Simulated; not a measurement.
# Li2MnZnC6N6: one candidate of a structure search

The task: take a trial cell of Li2MnZnC6N6 to zero force and stress.

Method: DFT PBE, scalar-relativistic, plane waves, PAW.

## 1. The structure to begin with

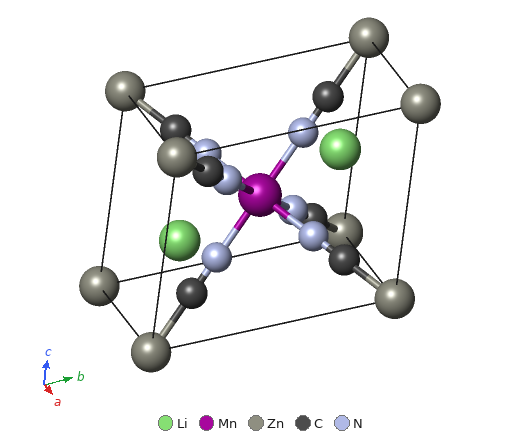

The starting structure, seen slightly off an axis (lithium green, manganese purple, zinc grey, carbon dark grey, nitrogen light blue). Atoms on the faces are drawn again on the opposite ones.

As a file:

```
CELL_PARAMETERS angstrom
0.00000 5.11700 5.11700
5.11700 0.00000 5.11700
5.11700 5.11700 0.00000
ATOMIC_POSITIONS crystal
Li 0.25000 0.25000 0.25000
Li 0.75000 0.75000 0.75000
Mn 0.50000 0.50000 0.50000
Zn 0.00000 0.00000 0.00000
C 0.81268 0.18732 0.18732
C 0.18732 0.81268 0.18732
C 0.18732 0.18732 0.81268
C 0.18732 0.81268 0.81268
C 0.81268 0.18732 0.81268
C 0.81268 0.81268 0.18732
N 0.69836 0.30164 0.30164
N 0.30164 0.69836 0.30164
N 0.30164 0.30164 0.69836
N 0.30164 0.69836 0.69836
N 0.69836 0.30164 0.69836
N 0.69836 0.69836 0.30164
```

A structure generator made this guess: cyanide-bridged rock-salt net of two metals, 2 guest cations a cell (Fm-3m, No. 225). The dimensions are guesses.

## 2. The guess as it stands, on a coarse mesh

Contents of input.yaml:

```yaml
crystal:
  lattice:
    - [0.0, 5.117, 5.117]
    - [5.117, 0.0, 5.117]
    - [5.117, 5.117, 0.0]
  atoms:
    - { symbol: Li, position: [0.25, 0.25, 0.25] }
    - { symbol: Li, position: [0.75, 0.75, 0.75] }
    - { symbol: Mn, position: [0.5, 0.5, 0.5], spin: 4.0 }
    - { symbol: Zn, position: [0.0, 0.0, 0.0] }
    - { symbol: C, position: [0.81268321, 0.18731679, 0.18731679] }
    - { symbol: C, position: [0.18731679, 0.81268321, 0.18731679] }
    - { symbol: C, position: [0.18731679, 0.18731679, 0.81268321] }
    - { symbol: C, position: [0.18731679, 0.81268321, 0.81268321] }
    - { symbol: C, position: [0.81268321, 0.18731679, 0.81268321] }
    - { symbol: C, position: [0.81268321, 0.81268321, 0.18731679] }
    - { symbol: "N", position: [0.69835841, 0.30164159, 0.30164159] }
    - { symbol: "N", position: [0.30164159, 0.69835841, 0.30164159] }
    - { symbol: "N", position: [0.30164159, 0.30164159, 0.69835841] }
    - { symbol: "N", position: [0.30164159, 0.69835841, 0.69835841] }
    - { symbol: "N", position: [0.69835841, 0.30164159, 0.69835841] }
    - { symbol: "N", position: [0.69835841, 0.69835841, 0.30164159] }
basis:
  ecutwfc: 420
kpoints:
  mp_grid: { grid: [4, 4, 4] }
hamiltonian:
  xc: pbe
scf:
  occupations: { method: gaussian, width: 0.1 }
  lower_state_search: "off"
output:
  forces: true
  stress: true
  eigenvalues: true
  populations: true
magnetization:
  spin_polarized: true
```

Launch:

```
> dft run input.yaml --threads 1 --pin off --max-ram 2560MiB --backend cpu --events-out ev --progress --plain --runs-dir out
```

Log, cut to the lines that bear on the results:

```text
[...]
SCF converged after 22 iterations
Magnetization: 1.0000 μB (44.0000 up, 43.0000 down)
Absolute magnetization: 1.2873 μB (∫|ρ↑−ρ↓|, with the PAW one-centre terms)
Spin contamination: 0.0347 ħ² per cell (⟨S²⟩ above its minimum at these occupations)
[...]
Free energy (F): -11428.539566 eV
[...]
E sigma→0 (E₀):  -11428.521000 eV
Entropy (-TS):   -0.037132 eV (-2.321 meV/atom)
Fermi energy:    3.384989 eV
[...]
--- Forces (eV/Å), atoms counted from 1 ---
  atom   1  Li     0.00000000     0.00000000     0.00000000
  atom   2  Li     0.00000000    -0.00000000    -0.00000000
  atom   3  Mn     0.00000000    -0.00000000    -0.00000000
[...]
       -0.000000      -0.000000       7.175902
  P = ⅓ Tr σ = 7.1759 GPa (71.759 kbar)
--- Band table (eV; the first three rows and the last of 16) ---
[...]
--- Löwdin populations: 16 sites ---
  site symbol       q [e]    m [muB]
     0     Li      2.0971    -0.0014
     1     Li      2.0971    -0.0014
     2     Mn     14.1911     1.1073
     3     Zn     10.3601    -0.0065
     4      C      4.3179     0.0014
     5      C      4.3179     0.0014
     6      C      4.3179     0.0014
     7      C      4.3179     0.0014
     8      C      4.3179     0.0014
     9      C      4.3179     0.0014
    10      N      5.2715    -0.0166
    11      N      5.2715    -0.0166
    12      N      5.2715    -0.0166
    13      N      5.2715    -0.0166
    14      N      5.2715    -0.0166
    15      N      5.2715    -0.0166
  spilling = 0.008257 (of n_electrons = 87.000000)
```

Wall time 40 s (1 thread of Arm Neoverse V1, shared host); peak memory 0.71 GiB.

Site by site:

```tsv
atom	moment in the atom's sphere (μB)	Löwdin electrons
Li1	0.00	2.10
Li2	0.00	2.10
Mn3	0.95	14.19
Zn4	-0.01	10.36
C5	0.00	4.32
C6	0.00	4.32
C7	0.00	4.32
C8	0.00	4.32
C9	0.00	4.32
C10	0.00	4.32
N11	-0.01	5.27
N12	-0.01	5.27
N13	-0.01	5.27
N14	-0.01	5.27
N15	-0.01	5.27
N16	-0.01	5.27
```

The Löwdin counts miss 0.72 of the 87 electrons, which the atomic orbitals do not span, so they are no charges.

The probe gives pressure 7.2 GPa, largest force 2.84 eV/Å, gap on this mesh none (metal). A guess like this is first relaxed loosely on the coarse mesh.

(Part 1 of 3 ends here.)
